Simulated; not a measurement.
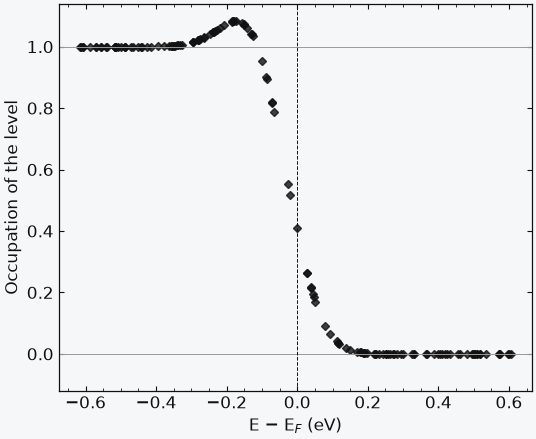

Occupations of the one-electron levels of the k mesh against their energy, from a run on Pt₂Br, space group P1 (No. 1), 6 atoms in the cell, with the program.

Name the smearing function and its width.

cold (Marzari-Vanderbilt) smearing with a width of 0.12 eV. The occupations overshoot 1 below the Fermi level (up to 1.08) but never turn negative, and they are not symmetric about it.

The run behind this (6 atoms in its input) took 60 s on one thread of Arm Neoverse V1, with a peak memory of 0.64 GiB. The host was shared with other jobs. The program was a development build.
